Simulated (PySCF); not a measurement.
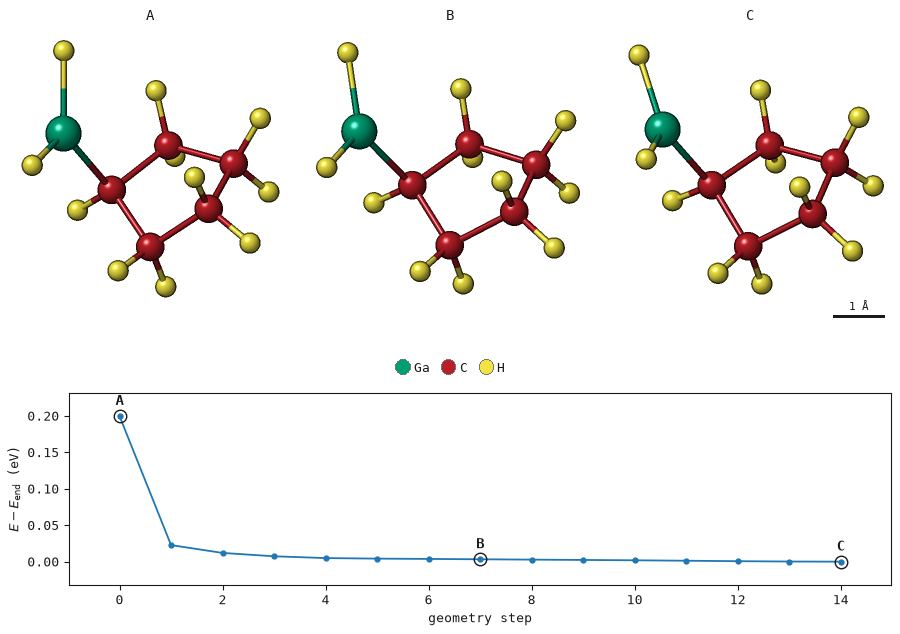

Frames of a relaxation of C$_{5}$H$_{11}$Ga, marked on the history of the run. Style: ball-and-stick. Shown at a tilt.

The start comes from GFN2-xTB. Its atoms were then displaced at random by about 0.01 Å.

Level of theory: PBE0-D3(BJ)/def2-SVP geometry optimisation, gas phase (PySCF 2.14.0, density-fitted response routines). 

Question: What happens along the run?

Answer: The energy falls by 0.200 eV in 14 geometry steps. The largest move after the best rigid fit is that of an H atom, 0.60 Å. Largest moves by element: H 0.60 Å, C 0.13 Å, Ga 0.08 Å. Some distances before and after: C–Ga 2.069 → 1.985 Å, Ga–H 1.626 → 1.579 Å, C–C 1.490 → 1.526 Å, C–H 1.074 → 1.106 Å. Bond angles that change, for instance: Ga–C–H 114.8° → 105.2°, Ga–C–C 106.1° → 112.5°, H–Ga–H 115.4° → 119.8°. Among other motions, torsion angles change about C–Ga by about 20°. The run took 4 min on 1 thread of Intel(R) Xeon(R) Platinum 8259CL CPU @ 2.50GHz (shared host). From step 0 to 7: an H atom moves most (0.38 Å), energy −0.197 eV. From step 7 to 14: an H atom moves most (0.46 Å), energy −0.003 eV.

| step | E − E(0), eV |
| --- | --- |
| 0 | 0.0000 |
| 1 | -0.1770 |
| 2 | -0.1878 |
| 3 | -0.1924 |
| 4 | -0.1949 |
| 5 | -0.1956 |
| 6 | -0.1960 |
| 7 | -0.1965 |
| 8 | -0.1970 |
| 9 | -0.1974 |
| 10 | -0.1979 |
| 11 | -0.1985 |
| 12 | -0.1991 |
| 13 | -0.1996 |
| 14 | -0.1998 |
